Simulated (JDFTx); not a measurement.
**Solvation calculation of PbS**

PbS (2 atoms in the cell), computed with Kohn-Sham DFT of a periodic cell, revPBE, PseudoDojo-SR-PBE-0.5-standard + PseudoDojo-SR-PBE-0.4.1-standard, no spin polarisation (JDFTx 1.7.0 (patched build)).

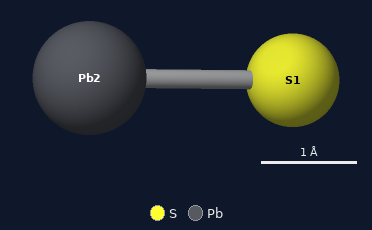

Fig. 1: The input geometry (ball-and-stick view of the molecule without its box, seen at a tilt; atoms are numbered from 1 in the order of the input). An atom can appear more than once, as a periodic image.

Input
```
lattice \
    9.0000000000     0.0000000000     0.0000000000 \
    0.0000000000     9.0000000000     0.0000000000 \
    0.0000000000     0.0000000000    12.0000000000
latt-scale 1.889726124626 1.889726124626 1.889726124626
coords-type Lattice
ion S      0.5014444400     0.5023333300     0.4075473800 1
ion Pb     0.5014444400     0.5023333300     0.5981192900 1

ion-species pseudo/S.upf
ion-species pseudo/Pb.upf
elec-cutoff 28
elec-ex-corr gga-x-pbe-r gga-c-pbe
kpoint-folding 1 1 1
elec-n-bands 16
electronic-minimize nIterations 100 energyDiffThreshold 1e-06
fluid LinearPCM
pcm-variant GLSSA13
fluid-solvent methanol
fluid-minimize nIterations 200 knormThreshold 1e-10
initial-state vacuum.$VAR
core-overlap-check none
forces-output-coords Cartesian

dump-name fluid.$VAR
dump End Ecomponents EigStats BandEigs Kpoints Forces ElecDensity Dtot KEdensity
```

Run on 1 thread of Arm Neoverse V1, 24 GiB of memory available, shared host.

Launched with:
```bash
jdftx -c 1 -i fluid.in -o fluid.out
```

Log
```
*************** JDFTx 1.7.0 (patched build) ***************

Input parsed successfully to the following command list (including defaults):
[... the input with its defaults ...]

---------- Setting up symmetries ----------

Found 16 point-group symmetries of the bravais lattice
Found 8 space-group symmetries with basis
Applied RMS atom displacement 0 bohrs to make symmetries exact.

---------- Initializing the Grid ----------
R =
[      17.0075            0            0  ]
[            0      17.0075            0  ]
[            0            0      22.6767  ]
unit cell volume = 6559.38
G =
[   0.369435          0          0  ]
[          0   0.369435          0  ]
[          0          0   0.277077  ]
Minimum fftbox size, Smin = [  84  84  112  ]
Chosen fftbox size, S = [  84  84  112  ]

---------- Exchange Correlation functional ----------
Initialized LibXC exchange functional 'Revised PBE from Zhang & Yang'
Initialized LibXC correlation functional 'Perdew, Burke & Ernzerhof'

---------- Setting up pseudopotentials ----------
Width of ionic core gaussian charges (only for fluid interactions / plotting) set to 0.33585

Reading pseudopotential file 'pseudo/S.upf':
  'S' pseudopotential, 'PBE' functional
  Generated using ONCVPSP code by D. R. Hamann
  6 valence electrons, 2 orbitals, 6 projectors, 1001 radial grid points, with lMax = 2
    3S    l: 0   occupation:  2.0   eigenvalue: -0.634163
    3P    l: 1   occupation:  4.0   eigenvalue: -0.257567
  Core radius for overlap checks: 1.43 bohrs.

Reading pseudopotential file 'pseudo/Pb.upf':
  'Pb' pseudopotential, 'PBE' functional
  Generated using ONCVPSP code by D. R. Hamann
  14 valence electrons, 3 orbitals, 6 projectors, 1001 radial grid points, with lMax = 2
    5D    l: 2   occupation: 10.0   eigenvalue: -0.778248
    6S    l: 0   occupation:  2.0   eigenvalue: -0.442471
    6P    l: 1   occupation:  2.0   eigenvalue: -0.128539
  Core radius for overlap checks: 2.30 bohrs.

Initialized 2 species with 2 total atoms.

Folded 1 k-points by 1x1x1 to 1 k-points.

---------- Setting up k-points, bands, fillings ----------
No reducable k-points.
Computing the number of bands and number of electrons
Calculating initial fillings.
Turning on subspace rotations due to non-scalar fillings.
nElectrons:  20.000000   nBands: 16   nStates: 1

----- Setting up reduced wavefunction bases (one per k-point) -----
average nbasis = 46511.000 , ideal nbasis = 46418.800

---------- Setting up ewald sum ----------
Optimum gaussian width for ewald sums = 6.653130 bohr.
Real space sum over 1089 unit cells with max indices [  5  5  4  ]
Reciprocal space sum over 1815 terms with max indices [  5  5  7  ]

---------- Allocating electronic variables ----------
Reading eigenvalues from 'vacuum.eigenvals'.
Initializing wave functions:  reading from 'vacuum.wfns'
----- createFluidSolver() ----- (Fluid-side solver setup)
   Initializing fluid molecule 'Methanol'
     Net charge: 0   dipole magnitude: 0
     Initializing spherical shell mfKernel with radius 0 Bohr
     deltaS corrections:

Correction to mu due to finite nuclear width = -0.00216092
   Cavity determined by nc: 0.00065 and sigma: 0.6
   Effective cavity tension: -5.2e-06 Eh/bohr^2 to account for cavitation and dispersion.

-------- Electronic minimization -----------
	Linear fluid (dielectric constant: 32.66) occupying 0.894229 of unit cell:	Completed after 11 iterations at
ElecMinimize: Iter:   0  Etot: -70.561411652642406  |grad|_K:  7.606e-05  alpha:  1.000e+00
	Linear fluid (dielectric constant: 32.66) occupying 0.894536 of unit cell:	Completed after 7 iterations at
	Linear fluid (dielectric constant: 32.66) occupying 0.894655 of unit cell:	Completed after 6 iterations at
	SubspaceRotationAdjust: set factor to 1.16
ElecMinimize: Iter:   1  Etot: -70.566902526644839  |grad|_K:  1.111e-04  alpha:  1.272e+00  linmin: -1.211e-04
	Linear fluid (dielectric constant: 32.66) occupying 0.897283 of unit cell:	Completed after 9 iterations at
	Linear fluid (dielectric constant: 32.66) occupying 0.895585 of unit cell:	Completed after 8 iterations at
	SubspaceRotationAdjust: set factor to 1.25
ElecMinimize: Iter:   2  Etot: -70.570970489591161  |grad|_K:  8.556e-05  alpha:  4.468e-01  linmin:  1.150e-04
	Linear fluid (dielectric constant: 32.66) occupying 0.896064 of unit cell:	Completed after 6 iterations at
	Linear fluid (dielectric constant: 32.66) occupying 0.896086 of unit cell:	Completed after 2 iterations at
	SubspaceRotationAdjust: set factor to 1.35
ElecMinimize: Iter:   3  Etot: -70.573507823904592  |grad|_K:  5.952e-05  alpha:  4.707e-01  linmin: -8.170e-05
	Linear fluid (dielectric constant: 32.66) occupying 0.896005 of unit cell:	Completed after 6 iterations at
	Linear fluid (dielectric constant: 32.66) occupying 0.895974 of unit cell:	Completed after 5 iterations at
	SubspaceRotationAdjust: set factor to 1.48
ElecMinimize: Iter:   4  Etot: -70.575231737566213  |grad|_K:  4.155e-05  alpha:  6.489e-01  linmin: -4.086e-05
	Linear fluid (dielectric constant: 32.66) occupying 0.895796 of unit cell:	Completed after 5 iterations at
	Linear fluid (dielectric constant: 32.66) occupying 0.895787 of unit cell:	Completed after 0 iterations at
	SubspaceRotationAdjust: set factor to 1.62
ElecMinimize: Iter:   5  Etot: -70.576101870693634  |grad|_K:  3.050e-05  alpha:  6.751e-01  linmin: -1.023e-04
	Linear fluid (dielectric constant: 32.66) occupying 0.895447 of unit cell:	Completed after 5 iterations at
	Linear fluid (dielectric constant: 32.66) occupying 0.895533 of unit cell:	Completed after 2 iterations at
	SubspaceRotationAdjust: set factor to 1.75
ElecMinimize: Iter:   6  Etot: -70.576460717005403  |grad|_K:  2.325e-05  alpha:  5.148e-01  linmin: -8.994e-06
	Linear fluid (dielectric constant: 32.66) occupying 0.895343 of unit cell:	Completed after 3 iterations at
	Linear fluid (dielectric constant: 32.66) occupying 0.895373 of unit cell:	Completed after 1 iterations at
	SubspaceRotationAdjust: set factor to 1.86
ElecMinimize: Iter:   7  Etot: -70.576636351401106  |grad|_K:  1.662e-05  alpha:  4.368e-01  linmin:  3.489e-06
	Linear fluid (dielectric constant: 32.66) occupying 0.895322 of unit cell:	Completed after 2 iterations at
	Linear fluid (dielectric constant: 32.66) occupying 0.895317 of unit cell:	Completed after 0 iterations at
	SubspaceRotationAdjust: set factor to 1.99
ElecMinimize: Iter:   8  Etot: -70.576734503593400  |grad|_K:  1.117e-05  alpha:  4.769e-01  linmin: -1.948e-04
	Linear fluid (dielectric constant: 32.66) occupying 0.895313 of unit cell:	Completed after 2 iterations at
	Linear fluid (dielectric constant: 32.66) occupying 0.895312 of unit cell:	Completed after 0 iterations at
	SubspaceRotationAdjust: set factor to 2.11
ElecMinimize: Iter:   9  Etot: -70.576781963897332  |grad|_K:  7.628e-06  alpha:  5.049e-01  linmin: -9.161e-05
	Linear fluid (dielectric constant: 32.66) occupying 0.895306 of unit cell:	Completed after 1 iterations at
	Linear fluid (dielectric constant: 32.66) occupying 0.895306 of unit cell:	Completed after 0 iterations at
	SubspaceRotationAdjust: set factor to 2.2
ElecMinimize: Iter:  10  Etot: -70.576803661292573  |grad|_K:  5.303e-06  alpha:  4.985e-01  linmin: -4.807e-05
	Linear fluid (dielectric constant: 32.66) occupying 0.895292 of unit cell:	Completed after 1 iterations at
	Linear fluid (dielectric constant: 32.66) occupying 0.895291 of unit cell:	Completed after 0 iterations at
	SubspaceRotationAdjust: set factor to 2.27
ElecMinimize: Iter:  11  Etot: -70.576814764853225  |grad|_K:  3.511e-06  alpha:  5.285e-01  linmin: -2.725e-04
	Linear fluid (dielectric constant: 32.66) occupying 0.895274 of unit cell:	Completed after 1 iterations at
	Linear fluid (dielectric constant: 32.66) occupying 0.895275 of unit cell:	Completed after 0 iterations at
	SubspaceRotationAdjust: set factor to 2.33
ElecMinimize: Iter:  12  Etot: -70.576819418138257  |grad|_K:  2.496e-06  alpha:  5.014e-01  linmin: -2.436e-04
	Linear fluid (dielectric constant: 32.66) occupying 0.895269 of unit cell:	Completed after 1 iterations at
	Linear fluid (dielectric constant: 32.66) occupying 0.895269 of unit cell:	Completed after 0 iterations at
	SubspaceRotationAdjust: set factor to 2.34
ElecMinimize: Iter:  13  Etot: -70.576821456092773  |grad|_K:  1.831e-06  alpha:  4.356e-01  linmin:  1.214e-04
	Linear fluid (dielectric constant: 32.66) occupying 0.895273 of unit cell:	Completed after 0 iterations at
	Linear fluid (dielectric constant: 32.66) occupying 0.895273 of unit cell:	Completed after 0 iterations at
	SubspaceRotationAdjust: set factor to 2.42
ElecMinimize: Iter:  14  Etot: -70.576822664736426  |grad|_K:  1.187e-06  alpha:  4.819e-01  linmin: -1.768e-03
	Linear fluid (dielectric constant: 32.66) occupying 0.895279 of unit cell:	Completed after 1 iterations at
	Linear fluid (dielectric constant: 32.66) occupying 0.895277 of unit cell:	Completed after 0 iterations at
	SubspaceRotationAdjust: set factor to 2.41
ElecMinimize: Iter:  15  Etot: -70.576822964776710  |grad|_K:  1.253e-06  alpha:  3.439e-01  linmin: -3.997e-03
	Linear fluid (dielectric constant: 32.66) occupying 0.895281 of unit cell:	Completed after 0 iterations at
	Linear fluid (dielectric constant: 32.66) occupying 0.895281 of unit cell:	Completed after 0 iterations at
	SubspaceRotationAdjust: set factor to 2.5
ElecMinimize: Iter:  16  Etot: -70.576823397073582  |grad|_K:  1.093e-06  alpha:  3.058e-01  linmin:  1.628e-06
ElecMinimize: Converged (|Delta Etot|<1.000000e-06 for 2 iters).
Setting wave functions to eigenvectors of Hamiltonian

# Ionic positions in lattice coordinates:
ion S   0.501444440000000   0.502333330000000   0.407547380000000 1
ion Pb   0.501444440000000   0.502333330000000   0.598119290000000 1

# Forces in Cartesian coordinates:
force S   0.000000000000000  -0.000000000000000  -0.042366566837076 1
force Pb   0.000000000000000  -0.000000000000000   0.034114040019550 1

# Energy components:
   A_diel =       -0.0662149717900101
   Eewald =       -9.8712092971452581
       EH =       51.5769784360882113
     Eloc =     -125.4057882234803856
      Enl =      -12.9550379754958893
      Exc =      -23.1286892113038647
 Exc_core =       10.8520399013836197
       KE =       38.4210979446699952
-------------------------------------
     Etot =      -70.5768233970735821

IonicMinimize: Iter:   0  Etot: -70.576823397073582  |grad|_K:  2.208e-02
IonicMinimize: None of the convergence criteria satisfied after 0 iterations.

#--- Lowdin population analysis ---
# oxidation-state S -0.788
# oxidation-state Pb +0.887

Dumping 'fluid.eigStats' ...
	eMin: -0.746417 at state 0 ( [ +0.000000 +0.000000 +0.000000 ] spin 0 )
	HOMO: -0.172797 at state 0 ( [ +0.000000 +0.000000 +0.000000 ] spin 0 )
	mu  : -0.060323
	LUMO: -0.025696 at state 0 ( [ +0.000000 +0.000000 +0.000000 ] spin 0 )
	eMax: +0.049833 at state 0 ( [ +0.000000 +0.000000 +0.000000 ] spin 0 )
	HOMO-LUMO gap: +0.147100
	Optical gap  : +0.147100 at state 0 ( [ +0.000000 +0.000000 +0.000000 ] spin 0 )
Done!
```

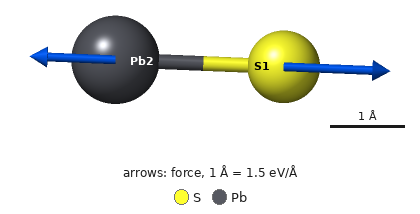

Fig. 2: Forces on the atoms as blue arrows (ball-and-stick view of the molecule without its box, seen at a tilt; atoms are numbered from 1 in the order of the input). The largest act on S1 (2.18 eV/Å); Pb2 (1.75 eV/Å). The geometry is not a stationary point of this energy.

Key numbers

| quantity | value |
| --- | --- |
| outcome | converged |
| electrons treated | 20 |
| free energy | −1920.4932 eV |
| gap on the k-point mesh | 4.00 eV |
| largest force (length of the vector) | 2.179 eV/Å |
| wall time | 54 s |
| peak memory | 0.3 GiB |

Remarks

Points of doubt noted for this run: forces on coarse density grid. Spin–orbit coupling is left out, which matters for Pb.
